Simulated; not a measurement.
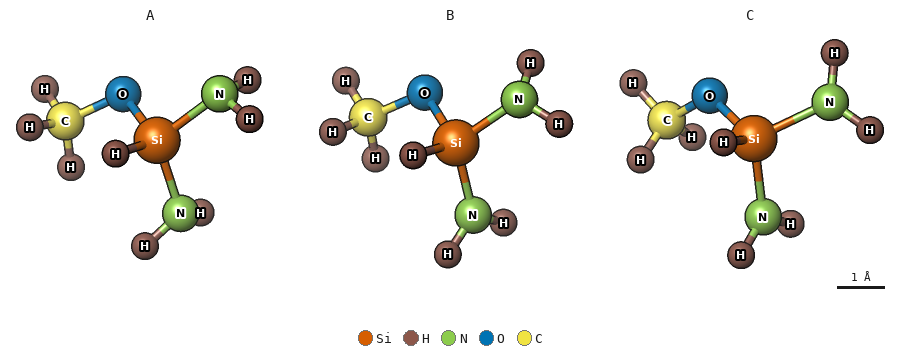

3 geometries from one relaxation of CH8N2OSi, in shuffled order. A ball-and-stick model, seen at a tilt.

The run prepares the start of a later molecular dynamics calculation, from a guessed geometry.

Computed with RKS PBE0-D4/STO-3G. Set-up: no spin polarisation; force threshold 0.02 eV/Å; at most 40 steps.

Order the frames from highest to lowest energy.

Answer. C, B, A. They are steps 0, 6, 26, at +23.7 kcal/mol, +1.65 kcal/mol relative to the last. Over 24 accepted moves (26 points after the start) the energy falls by 23.7 kcal/mol. Largest force component: 2.9 eV/Å at the start, 0.011 eV/Å at the end. The line search rejected the trial steps at points 19, 21 of the run, counted from 0. The atom that moves furthest after the best rigid fit is an H atom (0.99 Å). Largest moves by element: H 0.99 Å, O 0.41 Å, N 0.39 Å, C 0.20 Å, Si 0.15 Å. Near-neighbour distances that change, for instance: N–Si 1.820 → 1.754 Å, O–Si 1.679 → 1.715 Å, C–O 1.420 → 1.447 Å, H–N 1.060 → 1.044 Å. Bond angles that change, for instance: H–N–H 120.0° → 104.7°, Si–O–C 125.0° → 110.9°, H–N–H 120.0° → 105.9°. Among other motions, groups turn about O–Si by about 45°.

Limits of the set-up: STO-3G is a minimal basis, so the numbers are rough.

Run time: the PBE0-D4/STO-3G relaxation behind this (13 atoms in its input) needed 81 s of wall time on one thread of Arm Neoverse V2, with a peak memory of 0.15 GiB. The command was `dft run input.yaml --threads 1 --pin off --max-ram 2048MiB --backend cpu --events-out ev --progress --plain --runs-dir out`. The host was shared with other jobs. The program was a development build.
